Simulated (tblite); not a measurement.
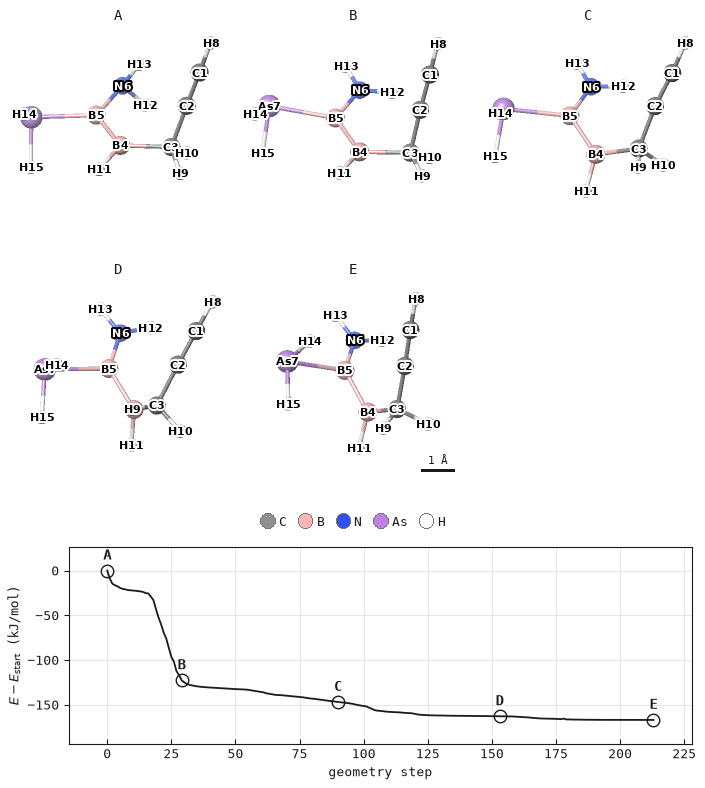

Frames of a relaxation of C3H8AsB2N, marked on the history of the run. A ball-and-stick model, seen at a tilt.

The calculation used GFN2-xTB geometry optimisation, gas phase (tblite 0.8.0). 

### Describe the path.

The atom that moves furthest after the best rigid fit is H11 (2.11 Å). By element the largest moves are H 2.11 Å, As 1.13 Å, B 1.01 Å, C 0.77 Å, N 0.42 Å. Some distances before and after: B5–N6 1.533 → 1.382 Å, As7–H14 1.566 → 1.504 Å, As7–H15 1.560 → 1.508 Å, B4–B5 1.661 → 1.609 Å. Among the angles between lasting bonds that change: B5–N6–H12 107.4° → 123.9°, B4–B5–N6 120.7° → 137.0°, B4–B5–As7 120.3° → 107.0°. Among other motions, groups turn about B4–B5 by about 85°, C3–B4 by about 65°, B5–As7 by about 35°. The energy falls by 166.9 kJ/mol in 213 geometry steps. The run took 2.2 s on 1 thread of Arm Neoverse N1, with other jobs on the host. From step 0 to 29: H13 moves most (1.27 Å), energy −122.6 kJ/mol. From step 29 to 90: H11 moves most (1.38 Å), energy −24.3 kJ/mol. From step 90 to 153: H9 moves most (1.18 Å), energy −15.9 kJ/mol. From step 153 to 213: H8 moves most (1.18 Å), energy −4.12 kJ/mol.

```
step  E − E(0), kJ/mol
   0              0.00
   1             -9.01
   2            -14.64
   3            -16.28
   4            -17.55
   5            -19.36
   6            -20.42
   7            -20.86
   8            -21.71
   9            -21.96
  10            -22.21
  21            -60.08
  31           -126.69
  42           -131.00
  53           -132.76
  63           -137.49
  74           -140.78
  85           -145.00
  95           -148.58
 106           -156.63
 117           -159.17
 128           -161.86
 138           -162.33
 149           -162.60
 160           -163.38
 170           -165.31
 181           -166.44
 192           -166.78
 202           -166.83
 213           -166.89
```
